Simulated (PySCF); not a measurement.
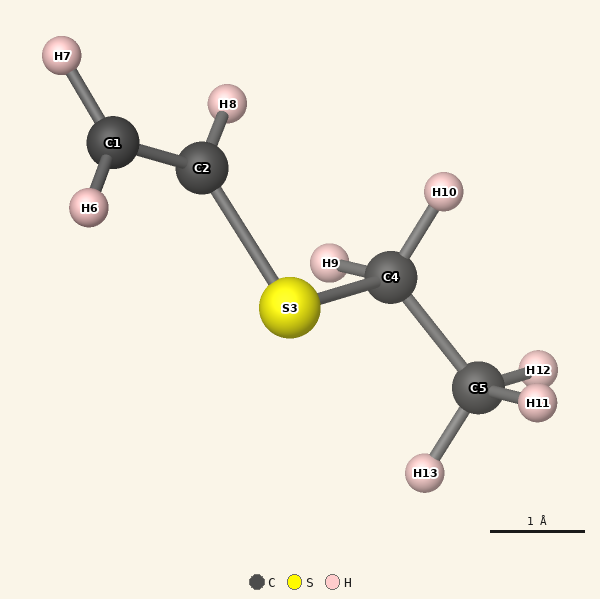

Figure 1. The structure as given in the input (ball-and-stick view, seen at a tilt; atoms are numbered from 1 in the order of the input).

## C₄H₈S: NMR shielding calculation

System: C₄H₈S.
Method: GIAO wB97X-D/pcSseg-1 NMR shielding, non-relativistic, IEF-PCM chloroform (PySCF 2.14.0).

The geometry comes from this level: GFN2-xTB. Figures and captions count atoms from 1; the log counts them from 0 in places.

### Input
```
{"job": {"xc": "wB97X-D", "basis": "pcSseg-1", "solvent": "chloroform", "kind": "nmr", "pop": false}, "charge": 0, "multiplicity": 1}
C      2.935577    -0.340176    -0.119597
C      1.681055    -0.285269     0.296685
S      0.335077     0.205574    -0.717048
C     -1.036093     0.038769     0.492945
C     -2.350778     0.418167    -0.159468
H      3.208122    -0.080647    -1.127205
H      3.727103    -0.648092     0.540820
H      1.392315    -0.542323     1.304569
H     -1.051361    -0.998710     0.829255
H     -0.812366     0.696309     1.333970
H     -2.317019     1.446669    -0.510783
H     -3.163058     0.319276     0.557642
H     -2.552963    -0.229061    -1.009553
```

The first line tells a small driver script what to run in PySCF; the rest is the geometry in Å.

Command:
```bash
OMP_NUM_THREADS=1 python <driver script> task.json out
```

### Log
```
coarse grid: 10928 points
cycle   1  E = -555.2554214393  dE =  5.244e-01  |g| = 2.685e-01  |ddm| = 3.116e+00
cycle   2  E = -555.2692123841  dE = -1.379e-02  |g| = 1.986e-01  |ddm| = 4.504e-01
cycle   3  E = -555.2780186407  dE = -8.806e-03  |g| = 3.715e-02  |ddm| = 1.565e-01
cycle   4  E = -555.2783981708  dE = -3.795e-04  |g| = 1.519e-02  |ddm| = 4.667e-02
cycle   5  E = -555.2784587811  dE = -6.061e-05  |g| = 3.237e-03  |ddm| = 1.699e-02
cycle   6  E = -555.2784626287  dE = -3.848e-06  |g| = 1.154e-03  |ddm| = 5.488e-03
final grid: 99560 points
cycle   7  E = -555.3146988096  dE = -1.319e-04  |g| = 3.814e-03  |ddm| = 3.561e-02
cycle   8  E = -555.3147015257  dE = -2.716e-06  |g| = 2.140e-03  |ddm| = 7.160e-03
cycle   9  E = -555.3147024264  dE = -9.007e-07  |g| = 4.824e-04  |ddm| = 2.164e-03
cycle  10  E = -555.3147025089  dE = -8.248e-08  |g| = 1.194e-04  |ddm| = 9.700e-04
cycle  11  E = -555.3147025139  dE = -5.032e-09  |g| = 3.697e-05  |ddm| = 2.196e-04
cycle  12  E = -555.3147025144  dE = -5.026e-10  |g| = 1.392e-05  |ddm| = 6.919e-05
```

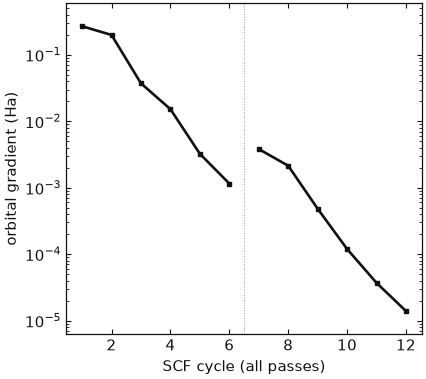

Figure 2. Convergence of the self-consistent field: orbital gradient against the SCF cycle. The dotted line marks the change from a coarse to the final integration grid. The first 6 cycles use a coarse grid, the final grid takes over at cycle 7, and the field converges after 12 cycles in all.

```
converged SCF energy = -555.3147025144

GIAO shielding tensors (ppm)
atom      isotropic    diamagn.    paramagn.     s11        s22        s33       span
  0 C       70.644     252.770    -182.126    -44.277     88.870    167.338    211.615
  1 C       39.969     260.871    -220.902    -70.687     55.453    135.141    205.828
  2 S      463.121    1059.186    -596.065    285.675    386.528    717.160    431.484
  3 C      151.952     252.407    -100.455    119.622    163.449    172.784     53.162
  4 C      173.134     245.764     -72.630    162.771    168.547    188.084     25.313
  5 H       26.380      30.875      -4.494     23.062     24.825     31.254      8.192
  6 H       26.269      28.649      -2.381     22.589     25.274     30.943      8.353
  7 H       25.529      32.838      -7.308     22.890     23.660     30.037      7.147
  8 H       28.931      32.314      -3.383     23.663     28.621     34.510     10.848
  9 H       28.932      32.233      -3.301     23.665     28.619     34.511     10.846
 10 H       30.583      29.175       1.408     26.012     28.930     36.807     10.795
 11 H       30.318      27.449       2.870     25.637     27.403     37.915     12.278
 12 H       30.582      29.227       1.355     26.009     28.931     36.805     10.797
```

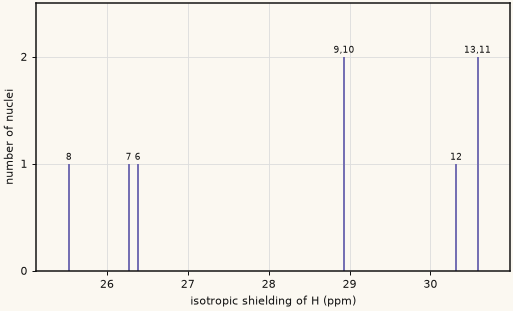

Figure 3. Isotropic shieldings of the hydrogen nuclei in this fixed geometry, labelled by atom number; shielding grows to the right, so chemical shift grows to the left. The least shielded is H8 (25.5 ppm), the most shielded H11 (30.6 ppm).

### Summary

| quantity | value |
| --- | --- |
| outcome | converged |
| total energy | −555.314703 hartree |
| HOMO | −8.00 eV |
| LUMO | 2.01 eV |
| dipole moment | 2.23 D |
| isotropic shielding, C | 40.0 to 173.1 ppm |
| isotropic shielding, S | 463.1 ppm |
| isotropic shielding, H | 25.5 to 30.6 ppm |
| hardware | 1 CPU thread, shared host |
| wall time | 19 s |
| peak memory | 0.75 GiB |

Hardware: one thread of Arm Neoverse N1. The machine was shared with other jobs.
